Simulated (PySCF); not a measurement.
CH11BNOSi2 (charge −1): NMR shielding calculation

- system: CH11BNOSi2, charge −1, SMILES CO[BH2-]N([SiH3])[SiH3]
- method: GIAO PBE0/pcSseg-1 NMR shielding, non-relativistic, gas phase (PySCF 2.14.0)

The geometry comes from this level: PBE0-D3(BJ)/ma-def2-SVP. Figures and captions count atoms from 1; the log counts them from 0 in places.

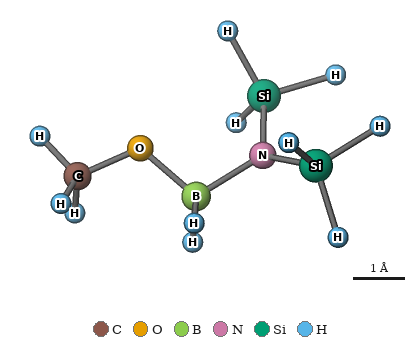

The structure as given in the input (ball-and-stick view, seen at a tilt). Bond lengths as drawn: B–H 1.26 Å, B–N 1.56 Å, B–O 1.48 Å, C–H 1.11 Å, C–O 1.37 Å, H–Si 1.50 to 1.51 Å and N–Si 1.71 Å.

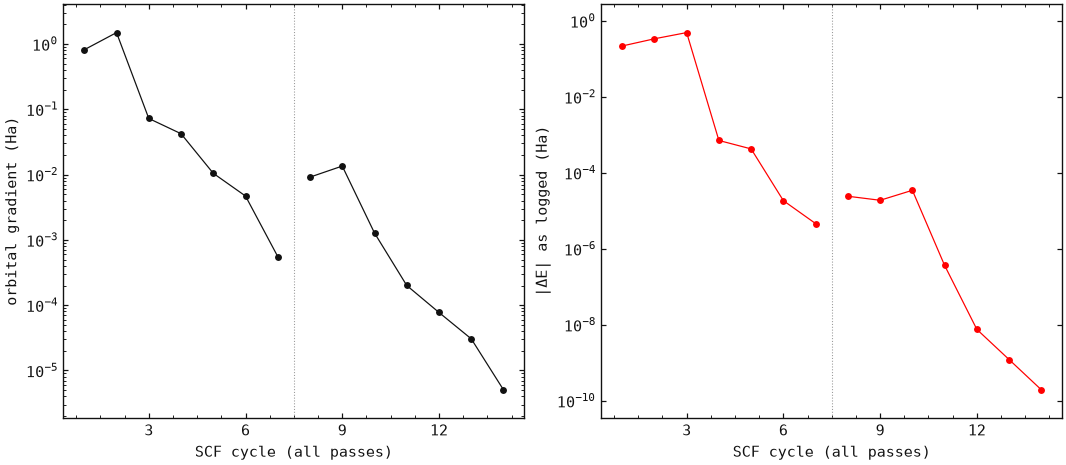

Convergence of the self-consistent field: orbital gradient and size of the energy change against the SCF cycle. The dotted line marks the change from a coarse to the final integration grid. The first 7 cycles use a coarse grid, the final grid takes over at cycle 8, and the field converges after 14 cycles in all.

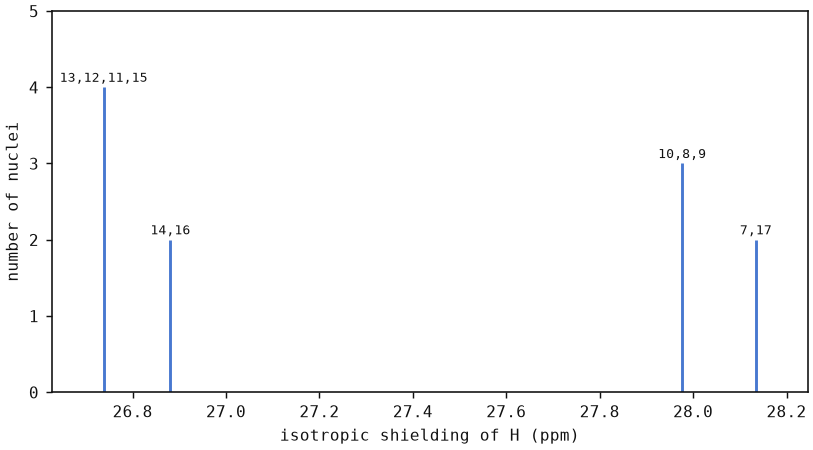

Isotropic shieldings of the hydrogen nuclei in this fixed geometry, labelled by atom number; shielding grows to the right, so chemical shift grows to the left. The least shielded is H13 (26.7 ppm), the most shielded H17 (28.2 ppm).

The input that produced these results follows, with the program's output.

Input
```
{"job": {"kind": "nmr", "xc": "PBE0", "basis": "pcSseg-1", "pop": false}, "charge": -1, "multiplicity": 1}
C      2.676471    -0.662126     0.046111
O      1.457316    -0.072096    -0.173688
B      0.280611    -0.839267     0.285024
N     -0.947967     0.116162     0.173374
Si    -2.247045    -0.549752    -0.712285
Si    -0.671797     1.739239     0.651379
H      2.794795    -1.620919    -0.510348
H      2.848706    -0.900921     1.120525
H      3.490055     0.012704    -0.284848
H      0.071949    -1.855697    -0.432985
H     -3.412247     0.412828    -0.746891
H     -1.942729    -0.868793    -2.152956
H     -2.797047    -1.822055    -0.124555
H      0.084738     1.824090     1.945530
H      0.054071     2.625752    -0.325438
H     -1.992345     2.440255     0.877413
H      0.460630    -1.220852     1.470056
```

The first line tells a small driver script what to run in PySCF; the rest is the geometry in Å.

Launched with:
```bash
OMP_NUM_THREADS=1 python <driver script> task.json out
```

The program's output
```
coarse grid: 14392 points
cycle   1  E = -777.9303959133  dE =  2.168e-01  |g| = 8.126e-01  |ddm| = 3.498e+00
cycle   2  E = -777.5948615288  dE =  3.355e-01  |g| = 1.487e+00  |ddm| = 3.586e+00
cycle   3  E = -778.0832009281  dE = -4.883e-01  |g| = 7.212e-02  |ddm| = 2.646e+00
cycle   4  E = -778.0839066262  dE = -7.057e-04  |g| = 4.213e-02  |ddm| = 8.637e-02
cycle   5  E = -778.0843294930  dE = -4.229e-04  |g| = 1.044e-02  |ddm| = 4.933e-02
cycle   6  E = -778.0843478475  dE = -1.835e-05  |g| = 4.682e-03  |ddm| = 1.517e-02
cycle   7  E = -778.0843524160  dE = -4.568e-06  |g| = 5.541e-04  |ddm| = 4.492e-03
final grid: 127560 points
cycle   8  E = -778.1242306990  dE = -2.398e-05  |g| = 9.121e-03  |ddm| = 2.220e-02
cycle   9  E = -778.1242119098  dE =  1.879e-05  |g| = 1.347e-02  |ddm| = 1.616e-02
cycle  10  E = -778.1242463140  dE = -3.440e-05  |g| = 1.272e-03  |ddm| = 1.102e-02
cycle  11  E = -778.1242466756  dE = -3.616e-07  |g| = 2.002e-04  |ddm| = 1.413e-03
cycle  12  E = -778.1242466831  dE = -7.480e-09  |g| = 7.729e-05  |ddm| = 2.036e-04
cycle  13  E = -778.1242466843  dE = -1.201e-09  |g| = 3.054e-05  |ddm| = 1.365e-04
cycle  14  E = -778.1242466845  dE = -1.919e-10  |g| = 5.060e-06  |ddm| = 3.387e-05
converged SCF energy = -778.1242466845

GIAO shielding tensors (ppm)
atom      isotropic    diamagn.    paramagn.     s11        s22        s33       span
  0 C      129.122     238.374    -109.252     99.144    104.958    183.264     84.120
  1 O      308.212     399.823     -91.611    277.403    315.381    331.850     54.447
  2 B      103.757     186.963     -83.206     92.083     97.169    122.017     29.934
  3 N      259.647     325.037     -65.391    215.106    265.885    297.949     82.843
  4 Si     421.374     878.494    -457.120    367.299    389.148    507.677    140.378
  5 Si     415.240     878.883    -463.643    361.181    380.770    503.768    142.587
  6 H       28.110      28.125      -0.016     24.251     25.612     34.466     10.214
  7 H       27.978      28.456      -0.478     24.395     26.060     33.479      9.084
  8 H       28.008      28.138      -0.130     23.943     25.558     34.522     10.579
  9 H       27.944      31.752      -3.808     24.834     29.373     29.625      4.791
 10 H       26.749      28.886      -2.137     23.455     25.242     31.550      8.095
 11 H       26.726      29.335      -2.609     23.193     25.061     31.923      8.730
 12 H       26.715      28.888      -2.172     23.296     24.406     32.444      9.148
 13 H       26.863      29.589      -2.726     24.065     24.846     31.677      7.612
 14 H       26.762      29.636      -2.874     23.362     24.713     32.212      8.851
 15 H       26.899      29.279      -2.380     23.727     25.366     31.605      7.878
 16 H       28.159      31.666      -3.506     25.910     28.479     30.089      4.179
```

Summary

```json
{"quantity": "outcome", "value": "converged"}
{"quantity": "total energy", "value": "−778.124247 hartree"}
{"quantity": "HOMO", "value": "−1.67 eV"}
{"quantity": "LUMO", "value": "4.78 eV"}
{"quantity": "isotropic shielding, C", "value": "129.1 ppm"}
{"quantity": "isotropic shielding, O", "value": "308.2 ppm"}
{"quantity": "isotropic shielding, B", "value": "103.8 ppm"}
{"quantity": "isotropic shielding, N", "value": "259.6 ppm"}
{"quantity": "isotropic shielding, Si", "value": "415.2 to 421.4 ppm"}
{"quantity": "hardware", "value": "1 CPU thread, shared host"}
{"quantity": "wall time", "value": "9.2 s"}
{"quantity": "peak memory", "value": "1.1 GiB"}
```

Hardware used: one thread of AMD EPYC 9R45. The machine was shared with other jobs.
